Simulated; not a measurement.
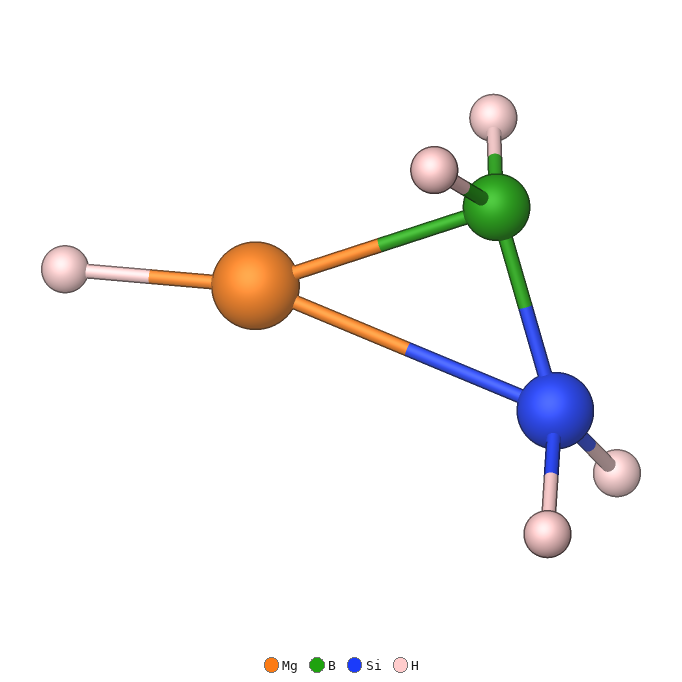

The geometry was computed by an optimisation with PBE0-D4/def2-TZVP. No frequency run is at hand to confirm it as a minimum. Level of theory: RKS PBE0-D4/def2-TZVPP.

> Give the dispersion correction at this level.

−11.9 kJ/mol.

> What is the HOMO energy (Kohn–Sham orbital)?

−6.55 eV.

> Give the HOMO–LUMO gap at this level.

4.71 eV.

The PBE0-D4/def2-TZVPP run behind this (8 atoms in its input) needed 2.5 s of wall time on 2 threads of Arm Neoverse V1. The host was shared, and the program was a development build.
